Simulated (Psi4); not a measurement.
# CH6Sn: single-point calculation

- system: CH6Sn, SMILES [CH3][SnH3]
- method: B3LYP/def2-TZVPP, RKS, core potentials def2 (Psi4 1.11)

The geometry comes from this level: PBE0-D4/def2-TZVP.

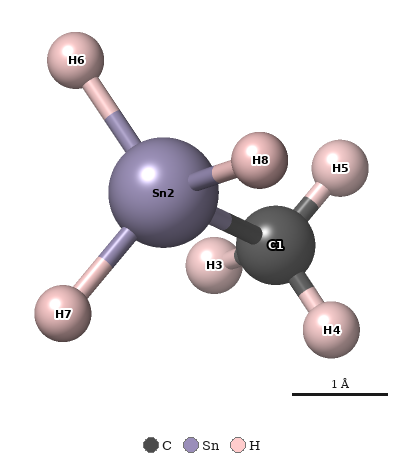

Figure 1. The input geometry (ball-and-stick view, seen at a tilt; atoms are numbered from 1 in the order of the input). Sticks mark near contacts. Bond lengths as drawn: C–H 1.09 Å, C–Sn 2.14 Å and H–Sn 1.71 Å.

Input file (input.dat):
```
memory 1.6 GB

molecule mol {
  C      1.094500     0.367400    -0.110600
  Sn    -0.919400    -0.329100     0.082100
  H      1.300500     0.627700    -1.148800
  H      1.789300    -0.411200     0.204000
  H      1.244600     1.249200     0.512300
  H     -2.012000     0.886800    -0.417500
  H     -1.156700    -1.716400    -0.887800
  H     -1.248700    -0.731500     1.710400
  symmetry c1
}

set basis def2-TZVPP
set scf_type df
set soscf true

e_tot, wfn = energy('b3lyp', return_wfn=True)
```

Command:
```bash
psi4 -i input.dat -o output.dat -n 1
```

Output:
```
Psi4 1.11 release

   => Loading Basis Set <=

    Name: DEF2-TZVPP
    Role: ORBITAL
    Keyword: BASIS

    !!!  WARNING: ECP capability is in beta. Please check occupations closely.  !!!

         ---------------------------------------------------------
                                   SCF
                              RKS Reference
                        1 Threads,   1525 MiB Core
         ---------------------------------------------------------

  ==> Geometry <==

    Molecular point group: c1
    Full point group: C1

    Geometry (in Angstrom), charge = 0, multiplicity = 1:

       Center              X                  Y                   Z               Mass
    ------------   -----------------  -----------------  -----------------  -----------------
         C            1.799018529992     0.622183451728    -0.172138300423    12.000000000000
         SN          -0.214881470008    -0.074316548272     0.020561699577   119.902201630000
         H            2.005018529992     0.882483451728    -1.210338300423     1.007825032230
         H            2.493818529992    -0.156416548272     0.142461699577     1.007825032230
         H            1.949118529992     1.503983451728     0.450761699577     1.007825032230
         H           -1.307481470008     1.141583451728    -0.479038300423     1.007825032230
         H           -0.452181470008    -1.461616548272    -0.949338300423     1.007825032230
         H           -0.544181470008    -0.476716548272     1.648861699577     1.007825032230

  Running in c1 symmetry.

  Rotational constants: A =      1.53769  B =      0.22983  C =      0.22983 [cm^-1]
  Rotational constants: A =  46098.65174  B =   6890.18578  C =   6890.16925 [MHz]
  Nuclear repulsion =   80.491966809413057

  Charge       = 0
  Multiplicity = 1
  Electrons    = 34
  Nalpha       = 17
  Nbeta        = 17

  ==> Algorithm <==

  SCF Algorithm Type is DF.
  DIIS enabled.
  MOM disabled.
  Fractional occupation disabled.
  Guess Type is SAD.
  Energy threshold   = 1.00e-06
  Density threshold  = 1.00e-06
  Integral threshold = 1.00e-12

  ==> Primary Basis <==

  Basis Set: DEF2-TZVPP
    Blend: DEF2-TZVPP
    Number of shells: 63
    Number of basis functions: 165
    Number of Cartesian functions: 185
    Spherical Harmonics?: true
    Max angular momentum: 3

  Core potential: DEF2-TZVPP
    Number of shells: 4
    Number of ECP primitives: 18
    Number of ECP core electrons: 28
    Max angular momentum: 3

  ==> DFT Potential <==

   => LibXC <=

    Version 7.1.2

   => Composite Functional: B3LYP <=

    B3LYP Hyb-GGA Exchange-Correlation Functional

    Deriv               =              1
    GGA                 =           TRUE
    Meta                =          FALSE

    Exchange Hybrid     =           TRUE
    MP2 Hybrid          =          FALSE

   => Exchange Functionals <=

    0.0800   Slater exchange
    0.7200         Becke 88

   => Exact (HF) Exchange <=

    0.2000               HF

   => Correlation Functionals <=

    0.1900   Vosko, Wilk & Nusair (VWN5_RPA)
    0.8100   Lee, Yang & Parr

   => LibXC Density Thresholds  <==

    XC_HYB_GGA_XC_B3LYP:  1.00E-15

   => Molecular Quadrature <=

    Radial Scheme          =       TREUTLER
    Pruning Scheme         =           NONE
    Nuclear Scheme         =       TREUTLER

    Blocking Scheme        =         OCTREE
    BS radius alpha        =              1
    Pruning alpha          =              1
    Radial Points          =             75
    Spherical Points       =            302
    Total Points           =         174336
    Total Blocks           =           1353
    Max Points             =            256
    Max Functions          =            164
    Weights Tolerance      =       1.00E-15

   => Loading Basis Set <=

    Name: (DEF2-TZVPP AUX)
    Role: JKFIT
    Keyword: DF_BASIS_SCF

  ==> Integral Setup <==

  DFHelper Memory: AOs need 0.088 GiB; user supplied 0.480 GiB.
  SCF_SUBTYPE=INCORE selected. In-core MEM_DF algorithm will be used.
  Using in-core AOs.

  ==> MemDFJK: Density-Fitted J/K Matrices <==

    J tasked:                   Yes
    K tasked:                   Yes
    wK tasked:                   No
    Memory [MiB]:               491
    Algorithm:                 Core
    Schwarz Cutoff:           1E-12
    Mask sparsity (%):       1.9835
    Fitting Condition:        1E-10

   => Auxiliary Basis Set <=

  Basis Set: (DEF2-TZVPP AUX)
    Blend: DEF2-UNIVERSAL-JKFIT
    Number of shells: 107
    Number of basis functions: 401
    Number of Cartesian functions: 518
    Spherical Harmonics?: true
    Max angular momentum: 5

  Cached 100.0% of DFT collocation blocks in 0.638 [GiB].

  Minimum eigenvalue in the overlap matrix is 4.8814538032E-04.
  Reciprocal condition number of the overlap matrix is 6.7071892521E-05.
    Using symmetric orthogonalization.

  ==> Pre-Iterations <==

  SCF Guess: Superposition of Atomic Densities via on-the-fly atomic UHF (no occupation information).

 WARNING: Atomic UHF is not converging! Try casting from a smaller basis or call Rob at CCMST.
   -------------------------
    Irrep   Nso     Nmo
   -------------------------
     A        165     165
   -------------------------
    Total     165     165
   -------------------------

  ==> Iterations <==

                           Total Energy        Delta E     RMS |[F,P]|

   @DF-RKS iter SAD:  -254.61954447982785   -2.54620e+02   0.00000e+00
   @DF-RKS iter   1:  -255.63294815406883   -1.01340e+00   5.83980e-03 DIIS/ADIIS
   @DF-RKS iter   2:  -255.33074367934091    3.02204e-01   7.02749e-03 DIIS/ADIIS
   @DF-RKS iter   3:  -256.07709972979694   -7.46356e-01   8.35973e-04 SOKS, nmicro=5
   @DF-RKS iter   4:  -256.08665967702507   -9.55995e-03   1.90450e-05 SOKS, nmicro=5
   @DF-RKS iter   5:  -256.08667380828376   -1.41313e-05   4.27990e-07 SOKS, nmicro=5
   @DF-RKS iter   6:  -256.08667381007461   -1.79085e-09   5.15997e-09 SOKS, nmicro=conv
  Energy and wave function converged.

  ==> Post-Iterations <==

   Electrons on quadrature grid:
      Ntotal   =   33.9999921048 ; deviation = -7.895e-06

    Orbital Energies [Eh]
    ---------------------

    Doubly Occupied:

       1A    -10.169121     2A     -5.086920     3A     -3.427396
       4A     -3.427396     5A     -3.426556     6A     -1.012632
       7A     -1.012631     8A     -1.012062     9A     -1.007632
      10A     -1.007632    11A     -0.693217    12A     -0.503439
      13A     -0.411865    14A     -0.411850    15A     -0.317905
      16A     -0.317902    17A     -0.300910

    Virtual:

      18A      0.000137    19A      0.023407    20A      0.035588
      21A      0.035589    22A      0.074135    23A      0.083785
      24A      0.083788    25A      0.121249    26A      0.121255
      27A      0.141778    28A      0.172889    29A      0.172893
      30A      0.195204    31A      0.246245    32A      0.246259
      33A      0.279664    34A      0.310944    35A      0.310945
      36A      0.355076    37A      0.393884    38A      0.437089
      39A      0.440328    40A      0.440346    41A      0.459904
      42A      0.459909    43A      0.543245    44A      0.548510
      45A      0.548513    46A      0.564870    47A      0.638049
      48A      0.638051    49A      0.669394    50A      0.787005
      51A      0.787010    52A      0.811740    53A      0.863982
      54A      0.872510    55A      0.872527    56A      0.919004
      57A      0.919010    58A      0.947350    59A      0.972683
      60A      0.972692    61A      0.984663    62A      1.050579
      63A      1.050586    64A      1.069940    65A      1.070192
      66A      1.070204    67A      1.079925    68A      1.107646
      69A      1.107653    70A      1.158025    71A      1.231299
      72A      1.231320    73A      1.252034    74A      1.389080
      75A      1.415845    76A      1.430193    77A      1.430205
      78A      1.452087    79A      1.452142    80A      1.545972
      81A      1.648601    82A      1.648641    83A      1.883941
      84A      1.883997    85A      2.063893    86A      2.298741
      87A      2.361906    88A      2.372340    89A      2.372345
      90A      2.381661    91A      2.421615    92A      2.421643
      93A      2.545248    94A      2.545281    95A      2.589007
      96A      2.633371    97A      2.678078    98A      2.678081
      99A      2.774066   100A      2.804203   101A      2.868247
     102A      2.868268   103A      2.917197   104A      2.917244
     105A      3.089162   106A      3.089163   107A      3.175085
     108A      3.202775   109A      3.202815   110A      3.267917
     111A      3.272794   112A      3.272832   113A      3.300898
     114A      3.357165   115A      3.384192   116A      3.384232
     117A      3.437158   118A      3.437207   119A      3.456439
     120A      3.491039   121A      3.502731   122A      3.502775
     123A      3.559020   124A      3.559093   125A      3.630235
     126A      3.673511   127A      3.748389   128A      3.748428
     129A      3.783997   130A      3.784002   131A      3.798632
     132A      3.821128   133A      3.914575   134A      3.954638
     135A      3.954661   136A      3.997978   137A      3.998024
     138A      4.023592   139A      4.025017   140A      4.025040
     141A      4.078916   142A      4.106773   143A      4.106810
     144A      4.252285   145A      4.507363   146A      4.507382
     147A      4.533180   148A      4.550729   149A      4.550737
     150A      4.661485   151A      5.051329   152A      5.051427
     153A      5.109394   154A      5.114248   155A      5.175582
     156A      5.309988   157A      5.310048   158A      5.551940
     159A      5.551990   160A     23.290565   161A     36.743892
     162A     37.132041   163A     37.145476   164A     37.145506
     165A    113.006352

    Final Occupation by Irrep:
              A
    DOCC [    17 ]
    NA   [    17 ]
    NB   [    17 ]

  @DF-RKS Final Energy:  -256.08667381007461

   => Energetics <=

    Nuclear Repulsion Energy =             80.4919668094130571
    One-Electron Energy =                -591.2556345747817659
    Two-Electron Energy =                 275.5782332440836058
    DFT Exchange-Correlation Energy =     -20.9012392887894940
    Empirical Dispersion Energy =           0.0000000000000000
    VV10 Nonlocal Energy =                  0.0000000000000000
    Total Energy =                       -256.0866738100746147

Computation Completed

Properties will be evaluated at   0.000000,   0.000000,   0.000000 [a0]

Properties computed using the SCF density matrix

 Multipole Moments:

 ------------------------------------------------------------------------------------
     Multipole            Electronic (a.u.)      Nuclear  (a.u.)        Total (a.u.)
 ------------------------------------------------------------------------------------

 L = 1.  Multiply by 2.5417464519 to convert [e a0] to [Debye]
 Dipole X            :        -19.0043461           19.2956723            0.2913261
 Dipole Y            :         -6.5727386            6.6734494            0.1007108
 Dipole Z            :          1.8185220           -1.8464556           -0.0279336
 Magnitude           :                                                    0.3095058

 ------------------------------------------------------------------------------------

	total time  =         19 seconds =       0.32 minutes

    Psi4 run time: 0:00:18.36
```

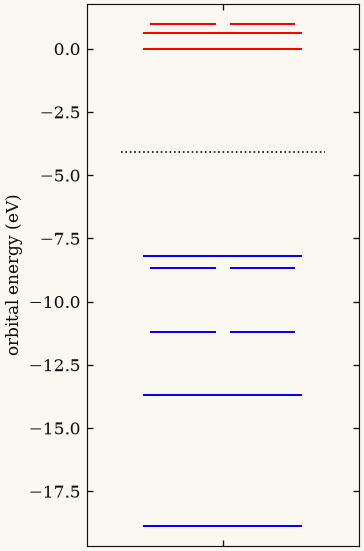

Figure 2. Orbital energies near the frontier; the dotted line parts filled from empty levels, and levels within 0.02 eV of each other stand side by side. Highest filled −8.19 eV, lowest empty 0.00 eV, 8.19 eV apart.

Key numbers:

| quantity | value |
| --- | --- |
| outcome | converged |
| total energy | −256.086674 hartree |
| basis functions | 165 |
| HOMO | −8.19 eV |
| LUMO | 0.00 eV |
| dipole moment | 0.79 D |
| hardware | 1 thread of Intel Xeon (Granite Rapids), 16 GiB of memory available, shared host |
| wall time | 19 s |
| peak memory | 0.96 GiB |
